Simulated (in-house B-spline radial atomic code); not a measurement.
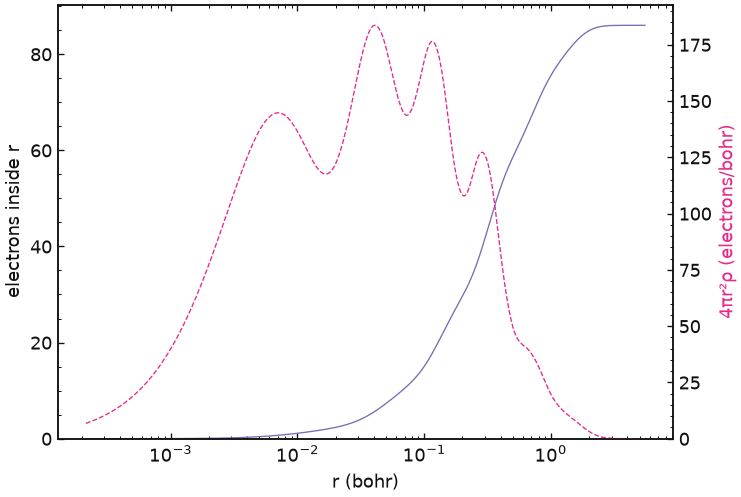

System: Np⁷⁺ (Z = 93, 86 electrons), configuration [Xe] 4f14 5d10 5f1 6s2 6p5 (high spin). Computed with an in-house B-spline radial code: scalar-relativistic (spin-free one-electron X2C) BLYP, spin-polarised, spherical fractional occupations, Fermi nucleus, basis-set limit. Radial functions and radii carry no picture-change correction.

The plot shows the number of electrons inside radius r (solid) and the radial density 4πr²ρ (dashed).

Describe it and give its main numbers.

The count levels off at 86 electrons. Half of them lie within 0.312 bohr, 90 % within 1.10 bohr and 99 % within 2.08 bohr. The radial density has minima at 0.017, 0.073 and 0.21 bohr, where the count stands at 2.0, 10.9 and 30.3; these part the shells that the density resolves.

The run behind this took 0.24 s on one thread (processor not recorded).
